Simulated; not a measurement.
# Band gap of Ge5H (hydrogen-terminated (111) film, 10 layers) from density functionals to GW

Aim: the gap of Ge5H (hydrogen-terminated (111) film, 10 layers) at several levels of theory on one structure, with the time that each takes.

Main program and level: unnamed code; density functionals, hybrids and G0W0, plane waves, PAW.

## Step 1: Starting point

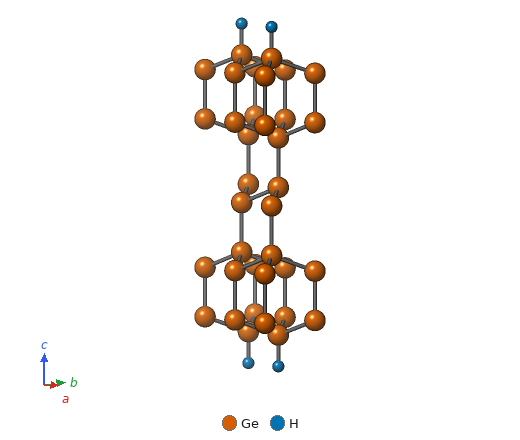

Start, viewed from the side, with the c axis up; germanium orange, hydrogen blue. 2×1×1 cells are drawn. Some periodic images of atoms are drawn too.

The cell holds 12 atoms: 10 Ge and 2 H. Cell: a = 4.001 Å, b = 4.001 Å, c = 57.000 Å, α = 90.0°, β = 90.0°, γ = 120.0°. It derives from Ge. Vacuum lies along c.

The structure was relaxed with PBEsol (ions only). The runs that relaxed it are not among those shown. The Coulomb interaction is cut off across the vacuum.

The logs state that the PAW files were generated under PBE.

## Step 2: PBEsol on the 6×6×1 mesh

Levels along a band path and on the mesh show where this functional puts the band edges.

This step: DFT, PBEsol, plane waves, PAW; PAW set soft_1.

File input.yaml:

```yaml
crystal:
  lattice:
    - [4.000810168, 0.0, 0.0]
    - [-2.000405084, 3.4648032412, 0.0]
    - [0.0, 0.0, 57.0]
  atoms:
    - { symbol: Ge, position: [0.3333333333, 0.6666666667, 0.3788484004] }
    - { symbol: Ge, position: [0.0, 0.0, 0.3925667021] }
    - { symbol: Ge, position: [0.0, 0.0, 0.4354536141] }
    - { symbol: Ge, position: [0.6666666667, 0.3333333333, 0.4498048235] }
    - { symbol: Ge, position: [0.6666666667, 0.3333333333, 0.4928244269] }
    - { symbol: Ge, position: [0.3333333333, 0.6666666667, 0.5071755731] }
    - { symbol: Ge, position: [0.3333333333, 0.6666666667, 0.5501951765] }
    - { symbol: Ge, position: [0.0, 0.0, 0.5645463859] }
    - { symbol: Ge, position: [0.0, 0.0, 0.6074332979] }
    - { symbol: Ge, position: [0.6666666667, 0.3333333333, 0.6211515996] }
    - { symbol: H, position: [0.3333333333, 0.6666666667, 0.3516051831] }
    - { symbol: H, position: [0.6666666667, 0.3333333333, 0.6483948169] }
  periodic: [true, true, false]
kpoints:
  mp_grid: { grid: [6, 6, 1] }
  band_path:
    path:
      - [0, 0, 0]
      - [0.5, 0, 0]
      - [0.3333333333333, 0.3333333333333, 0]
      - [0, 0, 0]
    npoints: 10
hamiltonian:
  xc: pbesol
  pseudopotentials: { kind: paw, paw: { folder: soft_1 }, xc_functional: pbe }
scf:
  occupations: { method: fermi_dirac, width: 0.02 }
  n_extra_bands: 8
output:
  eigenvalues: true
  forces: true
  stress: true
  write_density: true
  write_potential: true
  elf: true
  volumetric_format: npy
```

The run is started by

```
dft run input.yaml --threads 3 --pin off --max-ram 92160MiB --backend cuda --events-out ev --progress --plain --runs-dir out --devices 1 --max-vram 13GiB
```

Numbers of over 12 decimals in the logs are rounded to 6 here.

What it wrote:

```text
scf.n_extra_bands = 8 over 71 filled bands (N_el = 142.0): the run solves 79 bands
GPUs: using 1 of 1 available (devices: 1).
Engine: dft, x86_64-unknown-linux-gnu
Pseudopotentials: kind: paw
Pseudopotential: Ge, paw, valence charge 14, recommended cutoff 420 eV (normal), soft_1/Ge.paw
Pseudopotential: H, paw, valence charge 1, recommended cutoff 420 eV (normal), soft_1/H.paw
Functional definition: PBEsol
  exchange = pbesol_x
  correlation = pbesol_c
device memory: the entry about to start is reckoned to put 7.2 GiB on a device that reports 54.5 GiB free (of which the cap on the GPU budget leaves the run 13.0 GiB)
GPU FFT provider: cuFFT
GPU libraries: cuBLAS 13.8.2, cuFFT 12.4.0, cuSOLVER 12.3.4
Crystal: 12 atoms, lattice volume = 790.135 Å³
Basis set: ecut = 420 eV, 15563 PW (Γ), exchange–correlation on 54×54×768 points (8 copies of the dense FFT grid, shifted against one another)
Bands: 79, of which v1, the nominal top of the filled ones, is band 71 counted from 1 (70 counted from 0)
Symmetry: 12 space group operations
Space group: P-3m1 (ITA 164), of the structure as read, at distance tolerance 9.2e-5 Å
k-points: 7 of 36
Non-local potential: Ge, projectors of the file, l = 0: 2, l = 1: 2, l = 2: 3, l = 3: 1
Non-local potential: H, projectors of the file, l = 0: 2, l = 1: 1
PAW form: soft (Blöchl's): semilocal exchange-correlation on the pseudo side does not see the compensation charge
PAW frozen core: Ge, regenerated for the run's functional, and the local potential with it (the file was generated under x = pbe(κ = 0.804, μ = 0.219515), c = pbe(β = 0.066725))
PAW one-centre angular grid: Ge, 590 points (default); XC on 64 Gauss nodes
PAW one-centre angular grid: H, 110 points (default); XC on 64 Gauss nodes
Initial density: superposition of atomic densities (neutral atoms: chi_scale 0, normalization atom)
Initial wavefunctions: pseudopotential atomic-orbital guess
GPU buffer pool allocated for 279936 grid points (all kernels)
GPU transforms: local potential and band sums: pruned to the plane-wave sphere, on 27×27×384
Functional: x = pbesol(κ = 0.804, μ = 0.123457), c = pbesol(β = 0.046)
iter 1 solved again at ethr=2.52e-3 eV; its pass at ethr=3.10e-3 eV (dr2=3.57e0 eV) is discarded
SCF iter   1: F=—  HF=-42566.442945 eV  |F-HF|=—  |Δ(HF+E_count)|=         —  Δρ=2.33e-2  dr2=3.54e0  ethr=2.52e-3  ⟨swp⟩=1.1  Hψ=3154  notcnv=0
preconditioner: auto → Resta (q_TF=auto, 2.050 Å⁻¹)  ε∞=1.6  [insulator: Δε(μ)=0.388 eV  Ē_g=21.182 eV  σ=0.020 eV  W_gap=1.00  n_scr=138 (ndim 8)  ℏωp=15.7 eV  f_vac=0.675  D(μ)=0.00/eV (n_scr^D=0)  ε∞_Penn≈1.6  vacuum switching on, ρ_ref=3.3e-2 e/Å³]
SCF iter   2: F=—  HF=-42565.795933 eV  |F-HF|=—  |Δ(HF+E_count)|=   6.47e-1  Δρ=1.12e-2  dr2=8.15e-1  ethr=2.49e-3  ⟨swp⟩=3.0  Hψ=739  notcnv=0
SCF iter   3: F=—  HF=-42565.791543 eV  |F-HF|=—  |Δ(HF+E_count)|=   4.39e-3  Δρ=3.13e-3  dr2=1.73e0  ethr=5.74e-4  ⟨swp⟩=4.1  Hψ=1119  notcnv=0  defer=9
SCF iter   4: F=—  HF=-42565.642621 eV  |F-HF|=—  |Δ(HF+E_count)|=   1.49e-1  Δρ=1.37e-3  dr2=4.42e-2  ethr=5.74e-4  ⟨swp⟩=4.1  Hψ=967  notcnv=0  defer=11
SCF iter   5: F=—  HF=-42565.638416 eV  |F-HF|=—  |Δ(HF+E_count)|=   4.20e-3  Δρ=7.01e-4  dr2=3.49e-3  ethr=3.12e-5  ⟨swp⟩=4.1  Hψ=869  notcnv=0  defer=13
SCF iter   6: F=—  HF=-42565.638727 eV  |F-HF|=—  |Δ(HF+E_count)|=   3.11e-4  Δρ=2.57e-4  dr2=3.00e-4  ethr=2.46e-6  ⟨swp⟩=3.0  Hψ=792  notcnv=0  defer=13
SCF iter   7: F=—  HF=-42565.638811 eV  |F-HF|=—  |Δ(HF+E_count)|=   8.38e-5  Δρ=4.18e-5  dr2=3.67e-5  ethr=2.12e-7  ⟨swp⟩=3.0  Hψ=1112  notcnv=0  defer=13
SCF iter   8: F=—  HF=-42565.639083 eV  |F-HF|=—  |Δ(HF+E_count)|=   2.72e-4  Δρ=1.53e-5  dr2=1.87e-6  ethr=2.59e-8  ⟨swp⟩=2.3  Hψ=675  notcnv=0  defer=13
SCF iter   9: F=—  HF=-42565.639084 eV  |F-HF|=—  |Δ(HF+E_count)|=   1.28e-6  Δρ=3.18e-6  dr2=3.17e-7  ethr=1.31e-9  ⟨swp⟩=3.9  Hψ=1186  notcnv=0  defer=13
SCF iter  10: F=-42565.639084 eV  HF=-42565.639084 eV  |F-HF|=4.98e-8  |Δ(HF+E_count)|=   2.07e-8  Δρ=1.06e-6  dr2=4.90e-8  ethr=7.04e-11  ⟨swp⟩=21.7  Hψ=5742  notcnv=0
SCF 1 converged in 10 iterations: F = -42565.639084 eV  dr2 = 4.90e-8
[...]
device memory: the entry about to start is reckoned to put 5.2 GiB on a device that reports 49.9 GiB free (of which the cap on the GPU budget leaves the run 13.0 GiB)
NSCF: frozen V_eff on 31 k-points
WARN: The output density's exchange-correlation potential varies sharply where the density is thin. Do not read a vacuum level from v_tot or v_xc, or from such a field of the output density. On a cell that repeats whose density bears no net charge and no dipole along the vacuum's axis use v_es (v_loc + v_h of the components); under efield.dipole_correction with no amplitude use v_es + v_field, which holds any externa [...]
SCF converged after 10 iterations
Free energy (F): -42565.639084 eV
Harris-Foulkes:  -42565.639084 eV  (|F-HF|=4.98e-8)
Internal energy: -42565.639069 eV  (E = F + TS)
E sigma→0 (E₀):  -42565.639076 eV
Entropy (-TS):   -0.000015 eV (-0.001 meV/atom)
Fermi energy:    -4.121549 eV
--- Per-component energies (eV) ---
  E_band       = -3295.210461
  E_kinetic    = 954.503025
  E_local      = -1181370.977689  (includes V_loc(G=0)·N_el)
  E_nonlocal   = 2198.794624
  E_hartree    = 589260.459860
  E_xc         = -726.896124
  E_vxc        = -672.474239  (∫ρ·V_xc dr)
  E_paw        = -19729.350371  (= ΣΔE_a)
  E_vpaw       = -2925.849139  (= ΣTr[D̂ρ^β])
  E_aug_tail   = -0.001603  (compensation charges beyond the density's cutoff)
  E_ewald      = 566838.649831
  E_core_change = 9.179378  (= ΣΔE_core)
  E_smearing   = -0.000015  (= −TS)
  E_closure    = 0.000000  (closes the sum)
  Σ components = -42565.639084   (vs F -42565.639084, Δ=0.00e0)
--- Forces (eV/Å), atoms counted from 1 ---
  atom   1  Ge     0.00000000    -0.00000000     0.00253987
  atom   2  Ge     0.00000000     0.00000000     0.00422554
  atom   3  Ge     0.00000000    -0.00000000    -0.00247936
  atom   4  Ge     0.00000000     0.00000000     0.00065954
  atom   5  Ge     0.00000000    -0.00000000    -0.00009664
  atom   6  Ge     0.00000000     0.00000000     0.00009664
  atom   7  Ge     0.00000000    -0.00000000    -0.00065954
  atom   8  Ge     0.00000000     0.00000000     0.00247936
  atom   9  Ge     0.00000000    -0.00000000    -0.00422554
  atom  10  Ge     0.00000000     0.00000000    -0.00253987
  atom  11  H      0.00000000     0.00000000    -0.00429152
  atom  12  H      0.00000000    -0.00000000     0.00429152
  max |Σ_I F_I| component: 1.85e-17 eV/Å
--- 2D stress c σ (N/m, compression-positive) ---
        0.768445       0.000000       0.000000
        0.000000       0.768445       0.000000
        0.000000       0.000000       0.000000
  P = ½ c Tr σ = 0.7684 N/m
--- Band table (eV; the first three rows and the last of 7) ---
  k-point 0: bands = [... 67 lower, -4.6076, -4.6076, -4.2783, -4.2783, -3.9787, -3.8180, -3.7065, -3.5114, ... 4 higher]
  k-point 1: bands = [... 67 lower, -5.5069, -5.1292, -5.0786, -4.7208, -2.8419, -2.5534, -2.5201, -2.4290, ... 4 higher]
  k-point 2: bands = [... 67 lower, -6.2426, -5.7924, -5.7643, -5.4199, -3.3672, -3.3249, -3.0369, -2.6929, ... 4 higher]
  k-point 6: bands = [... 67 lower, -6.9323, -6.7138, -6.7138, -6.6278, -2.3630, -2.3630, -2.3166, -1.3492, ... 4 higher]
  ° read free of the cell's end (the report's vacuum.weakly_bound_levels)
```

It took 15 s on 1 × NVIDIA H100 80GB HBM3 (shared by 6 runs) with 3 threads of AMD EPYC 7R13 (Zen 3), shared host; peak memory 1.3 GiB; 15 s of CPU time.

Reading the cycles: dr2 is the Hartree energy of the density residual (eV), the measure of convergence; HF is the Harris–Foulkes estimate of the energy, which meets the free energy F at convergence.

This step gave:

* filled bands: 71
* gap: 0.2996 eV
* valence top at: Γ
* conduction bottom at: Γ
* least direct gap: 0.2996 eV
* cell height: 57 Å
* thickness between outer atoms: 16.92 Å
* ionisation potential (top face): 4.278 eV
* electron affinity (top face): 3.979 eV

Over mesh and path the gap is 0.300 eV, direct, at k = Γ. The program's warnings for this run: xc potential rough in thin density.

## Step 3: PBEsol+SOC on the 6×6×1 mesh

This run has two-component orbitals with spin-orbit coupling.

This step: DFT, PBEsol with spin-orbit coupling, plane waves, PAW; PAW set soft_1.

Edit input.yaml of step 2 so:

```diff
@@ -22,14 +22,13 @@
   band_path:
-    path:
-      - [0, 0, 0]
-      - [0.5, 0, 0]
-      - [0.3333333333333, 0.3333333333333, 0]
-      - [0, 0, 0]
-    npoints: 10
+    path: [[0.0, 0.0, 0.0], [0.5, 0.0, 0.0], [0.3333333333, 0.3333333333, 0.0]]
+    npoints: 1
 hamiltonian:
   xc: pbesol
-  pseudopotentials: { kind: paw, paw: { folder: soft_1 }, xc_functional: pbe }
+  pseudopotentials: { kind: paw_fr, paw: { folder: soft_1 }, xc_functional: pbe }
 scf:
   occupations: { method: fermi_dirac, width: 0.02 }
-  n_extra_bands: 8
+  n_extra_bands: 16
+magnetization:
+  noncollinear: true
+  spin_orbit: true
 output:
@@ -38,5 +37 @@
   stress: true
-  write_density: true
-  write_potential: true
-  elf: true
-  volumetric_format: npy
```

What it wrote:

```text
[...]
GPUs: using 1 of 1 available (devices: 1).
[...]
non-collinear run that drives no moment, with spin-orbit: no starting moment large enough to seed its density (crystal.atoms[].spin), no starting occupations that ask for one, no magnetisation constraint and no magnetic field, so the semilocal B_xc is pinned to zero
[...]
GPU FFT provider: cuFFT
GPU libraries: cuBLAS 13.8.2, cuFFT 12.4.0, cuSOLVER 12.3.4
Crystal: 12 atoms, lattice volume = 790.135 Å³
Basis set: ecut = 420 eV, 15563 PW (Γ), exchange–correlation on 54×54×768 points (8 copies of the dense FFT grid, shifted against one another)
Bands: 158, of which v1, the nominal top of the filled ones, is band 142 counted from 1 (141 counted from 0)
Symmetry: 12 space group operations + 12 with time reversal
[...]
k-points: 7 of 36
[...]
atom  10  Ge     0.00000000     0.00000000    -0.00226282
  atom  11  H      0.00000000     0.00000000    -0.00253675
  atom  12  H      0.00000000    -0.00000000     0.00253675
  max |Σ_I F_I| component: 9.40e-18 eV/Å
--- 2D stress c σ (N/m, compression-positive) ---
        0.740790       0.000000       0.000000
        0.000000       0.740790       0.000000
        0.000000       0.000000       0.000000
  P = ½ c Tr σ = 0.7408 N/m
--- Band table (eV; the first three rows and the last of 7) ---
  k-point 0: bands = [... 138 lower, -4.3626, -4.3626, -4.1801, -4.1801, -3.9768, -3.9768, -3.8165, -3.8165, ... 12 higher]
  k-point 1: bands = [... 138 lower, -5.0575, -5.0575, -4.7106, -4.7106, -2.8422, -2.8422, -2.5528, -2.5528, ... 12 higher]
  k-point 2: bands = [... 138 lower, -5.7507, -5.7507, -5.4050, -5.4050, -3.3656, -3.3656, -3.3234, -3.3234, ... 12 higher]
  k-point 6: bands = [... 138 lower, -6.7133, -6.7133, -6.6277, -6.6277, -2.3626, -2.3626, -2.3616, -2.3616, ... 12 higher]
  ° read free of the cell's end (the report's vacuum.weakly_bound_levels)
[key lines of the parts left out:]
SCF converged after 10 iterations
Magnetization: |M| = 0.0000 μB,  M = (+0.0000, +0.0000, +0.0000) μB
Free energy (F): -42566.580572 eV
Fermi energy:    -4.078463 eV
```

Wall time 14 s (1 × NVIDIA H100 80GB HBM3 (shared by 6 runs) with 3 threads); peak memory 1.4 GiB; 11 s of CPU time.

This step gave:

* gap: 0.2033 eV
* valence top at: Γ
* conduction bottom at: Γ
* least direct gap: 0.2033 eV
* cell height: 57 Å
* thickness between outer atoms: 16.92 Å
* ionisation potential (top face): 4.180 eV
* electron affinity (top face): 3.977 eV

Over mesh and listed points the gap is 0.203 eV, direct, at k = Γ. PBEsol+SOC against PBEsol: 0.203 − 0.300 = −0.097 eV, with the same mesh, set of files (read in its fully relativistic form for the spin-orbit run) and cutoff, and both edges at the same k points. The spin-orbit run sees mesh and listed points alone, so its gap is an upper bound: the coupling can move an edge off these points, and the change over the zone, its sign included where it is small, is not known.

## Step 4: HSE06 on the 6×6×1 mesh

HSE06 mixes in a quarter of exact exchange at short range.

This step: DFT, HSE06, plane waves, PAW; PAW set soft_1.

Edit input.yaml of step 3 so:

```diff
@@ -25,13 +25,8 @@
 hamiltonian:
-  xc: pbesol
-  pseudopotentials: { kind: paw_fr, paw: { folder: soft_1 }, xc_functional: pbe }
+  xc: hse06
+  pseudopotentials: { kind: paw, paw: { folder: soft_1 } }
 scf:
-  occupations: { method: fermi_dirac, width: 0.02 }
-  n_extra_bands: 16
-magnetization:
-  noncollinear: true
-  spin_orbit: true
+  occupations: { method: fixed }
+  n_extra_bands: 8
 output:
   eigenvalues: true
-  forces: true
-  stress: true
```

What it wrote:

```text
[...]
GPUs: using 1 of 1 available (devices: 1).
[...]
davidson cushion auto → on  (no smearing: the cushion is to keep the highest requested band from converging to the state above it; pin scf.eigensolver.cushion to override)
[...]
GPU FFT provider: cuFFT
GPU libraries: cuBLAS 13.8.2, cuFFT 12.4.0, cuSOLVER 12.3.4
Crystal: 12 atoms, lattice volume = 790.135 Å³
Basis set: ecut = 420 eV, 15563 PW (Γ)
[...]
k-point 0: bands = [... 67 lower, -4.9751, -4.9751, -4.6259, -4.6259, -3.6250, -3.4562, -3.2396, -3.1117, ... 4 higher]
  k-point 1: bands = [... 67 lower, -5.9447, -5.5241, -5.4798, -5.0966, -2.4309, -2.2275, -2.1979, -2.0705, ... 4 higher]
  k-point 2: bands = [... 67 lower, -6.7518, -6.2605, -6.2090, -5.8580, -3.0950, -2.9737, -2.7423, -2.3748, ... 4 higher]
  k-point 6: bands = [... 67 lower, -7.4848, -7.2552, -7.2552, -7.1662, -2.0188, -2.0188, -1.9545, -0.8846, ... 4 higher]
  the weakly bound empty levels are not read free of the cell's end (exact_exchange)
[key lines of the parts left out:]
Free energy (F): -42989.956149 eV
Fermi energy:    -4.625879 eV
```

Wall time 2 min (1 × NVIDIA H100 80GB HBM3 (shared by 6 runs) with 3 threads); peak memory 2.5 GiB; 2.8 min of CPU time.

This step gave:

* gap: 1.001 eV
* valence top at: Γ
* conduction bottom at: Γ
* least direct gap: 1.001 eV
* ionisation potential (top face): 4.626 eV
* electron affinity (top face): 3.625 eV
* exact-exchange fraction: 0.25

Over mesh and listed points the gap is 1.001 eV, direct, at k = Γ. HSE06 against PBEsol: 1.001 − 0.300 = +0.701 eV. The runs also differ in occupations, so how much of this comes from the functional alone is not known. The program's warnings for this run: metallic iterate.

## Step 5: G0W0@PBEsol, 6×6×1 mesh, 1165 empty bands, screening to 75 eV, PAW set soft_1 files

G0W0 replaces the xc potential by a self-energy built once from the orbitals of the start. Levels are corrected in the window of bands that the input names, at points of the mesh.

This step: G0W0 on PBEsol, plane waves, PAW; PAW set soft_1.

Edit input.yaml of step 4 so:

```diff
@@ -21,12 +21,13 @@
   mp_grid: { grid: [6, 6, 1] }
-  band_path:
-    path: [[0.0, 0.0, 0.0], [0.5, 0.0, 0.0], [0.3333333333, 0.3333333333, 0.0]]
-    npoints: 1
 hamiltonian:
-  xc: hse06
-  pseudopotentials: { kind: paw, paw: { folder: soft_1 } }
+  xc: pbesol
+  pseudopotentials: { kind: paw, paw: { folder: soft_1 }, xc_functional: pbe }
 scf:
   occupations: { method: fixed }
-  n_extra_bands: 8
-output:
-  eigenvalues: true
+  convergence: { dr2_threshold: 1.0e-10 }
+gw:
+  n_empty_bands: 1165
+  ecut_chi: 75.0
+  qp_bands: [v4, c4]
+  qp_kpoints: band_edges
+  screening: { model: contour_deformation }
```

What it wrote:

```text
GPUs: using 1 of 1 available (devices: 1).
[...]
GPU FFT provider: cuFFT
GPU libraries: cuBLAS 13.8.2, cuFFT 12.4.0, cuSOLVER 12.3.4
Crystal: 12 atoms, lattice volume = 790.135 Å³
Basis set: ecut = 420 eV, 15563 PW (Γ)
Bands: 86, of which v1, the nominal top of the filled ones, is band 71 counted from 1 (70 counted from 0)
Symmetry: 12 space group operations
[...]
k-points: 7 of 36
[...]
3    75     -3.0203    -7.2989    -3.6680   -11.1006  0.7234    -2.8854    -2.8866  root *
[...]
6    72     -2.3629    -7.7240    -3.8358   -11.7466  0.7210    -2.1723    -2.1762  root
     6    73     -2.3629    -7.7240    -3.8358   -11.7466  0.7210    -2.1723    -2.1762  root
     6    74     -2.3165    -7.7535    -3.8549   -11.8132  0.7205    -2.1069    -2.1116  root
     6    75     -1.3491    -8.0443    -4.1810   -12.5455  0.7016    -1.0178    -1.0288  root
[key lines of the parts left out:]
SCF converged after 12 iterations
Free energy (F): -42565.639092 eV
Fermi energy:    -4.278173 eV
```

Wall time 3 min (1 × NVIDIA H100 80GB HBM3 (shared by 6 runs) with 3 threads); peak memory 5.6 GiB.

Numbers from this step:

```
bands summed                                    : 1236
plane waves in the screening matrix             : 1143
G0W0 gap over the corrected points              : 0.8535 eV
k of the valence top                            : 0, 0, 0
k of the conduction bottom                      : 0, 0, 0
starting gap on the mesh                        : 0.2996 eV
Z at the valence top                            : 0.7173
Z at the conduction bottom                      : 0.7214
least direct G0W0 gap over the corrected points : 0.8535 eV
```

Over 5 of 7 irreducible mesh points the G0W0 gap is 0.853 eV, direct, at k = Γ. The PBEsol gap of this run on the mesh is 0.300 eV. The two states that bound the G0W0 gap lie that far apart at the start, so the correction of the gap is 0.853 − 0.300 = +0.553 eV. The program's warnings for this run: eigensolver not converged. The program marks 1 of the 40 corrected levels as in doubt (Σc rises), neither edge state among them.

(Part 1 of 2 ends here.)

[Paths, hosts, dates, memory and timing lines, banners, echoed tables and standing remarks are left out of the program output.]

[Logs are printed without paths, hosts, clocks, repeated set-up lines and the standing remarks that a program may print on its own settings, such as how far it seeks lower states.]

[Runs of the session that timed out or met a known fault of the program may be left out.]

[Cells called generated may have been cut or substituted from an entry of the Crystallography Open Database or the Materials Project.]

[Hosts, paths, dates, database ids (printed as entryN), source tags and the programs' standing remarks are cut or masked in the printed files.]
